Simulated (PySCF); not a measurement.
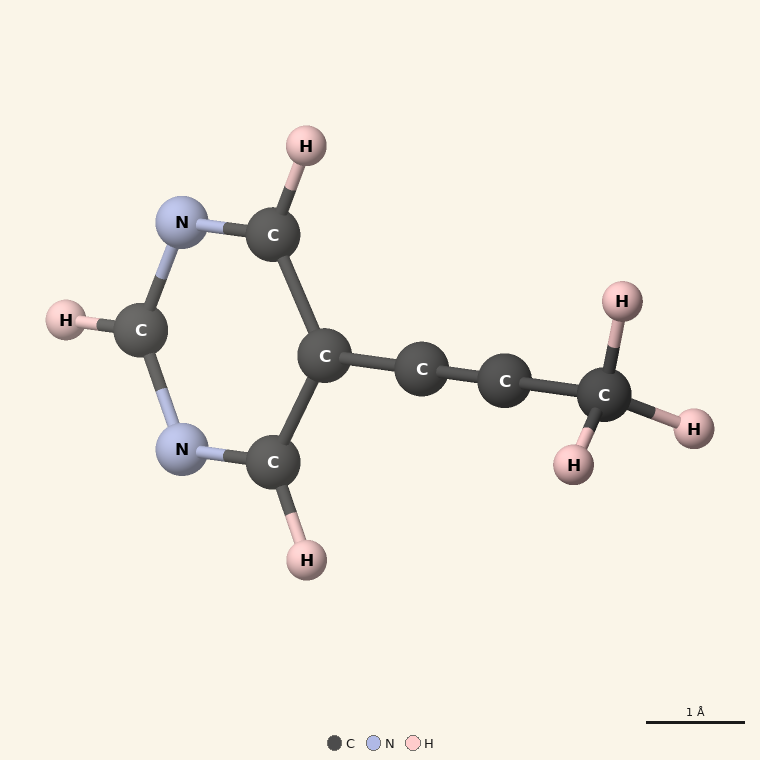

The picture shows a molecular structure as a ball-and-stick model.

The geometry was computed by an optimisation with GFN2-xTB. No frequency run is at hand to confirm it as a minimum.

### Count the atoms of each element.

C₇H₆N₂, 15 atoms: 7 carbon, 6 hydrogen and 2 nitrogen.

### Count the bonded pairs by element.

6 C–H, 5 C–C, 4 C–N.

The PBE0/pcSseg-1 NMR shielding run behind this (15 atoms in its input) took 25 s (wall time) on one thread of AMD EPYC 9R14, with a peak memory of 0.77 GiB. The host was shared with other jobs.
